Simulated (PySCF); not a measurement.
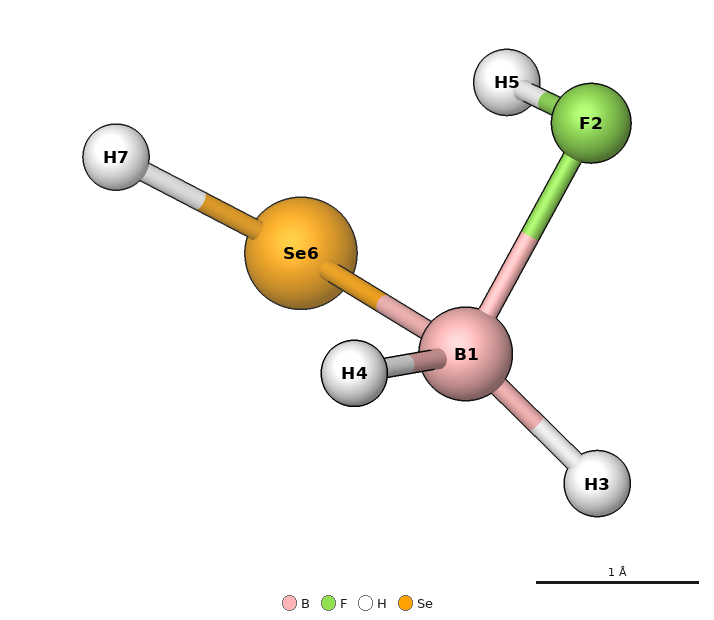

Figure made from data computed with PySCF.

The view is orthographic, and the bar gives the scale. Geometry: start.

Reconstruct the coordinates (Å) as seen: x to the right, y up, z towards the viewer, origin at the mean of the atomic positions.

```xyz
7
BFH4Se
B    0.29  -0.58   0.38
F    1.07   0.85   0.53
H    1.10  -1.38   0.13
H   -0.40  -0.70   1.32
H    0.54   1.11  -0.36
Se  -0.73   0.05  -1.33
H   -1.88   0.64  -0.68
```

Cost: the PBE0-D4/def2-SVP run behind this (7 atoms in its input) took 40 s of wall time on 4 threads of Arm Neoverse V2. The host was shared, so the time is rough.
